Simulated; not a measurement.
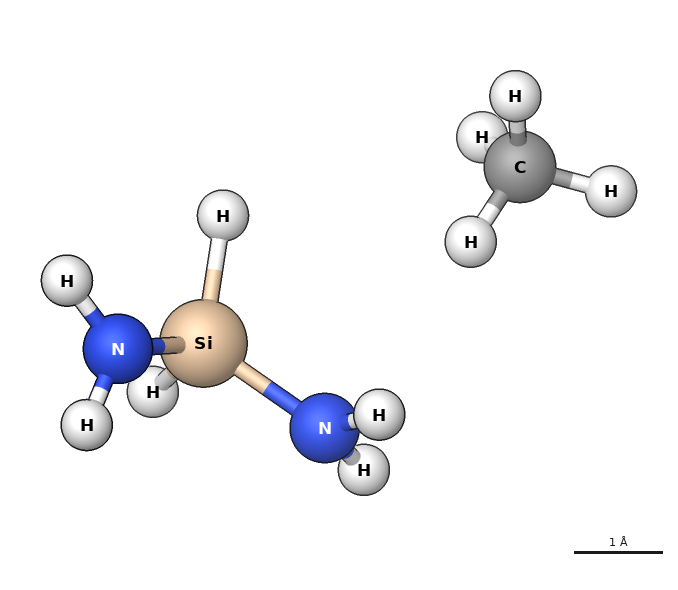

The picture comes from a calculation with the program.

Rendered structure (ball-and-stick style). Every bond is drawn as one stick, whatever its order.

Describe the molecule.

It has 14 atoms: 1 carbon, 10 hydrogen, 2 nitrogen and 1 silicon (CH₁₀N₂Si). Judged by distances it falls into 2 fragments: H6N2Si, CH4. This geometry has C1 symmetry. Coordination, clear cases only: 1 Si tetrahedral; 1 C tetrahedral.

The PBE0-D4/def2-TZVP run behind this (14 atoms in its input) needed 45 s of wall time on 8 threads of Arm Neoverse V1. The host was shared, so the time is rough. The program was a development build.
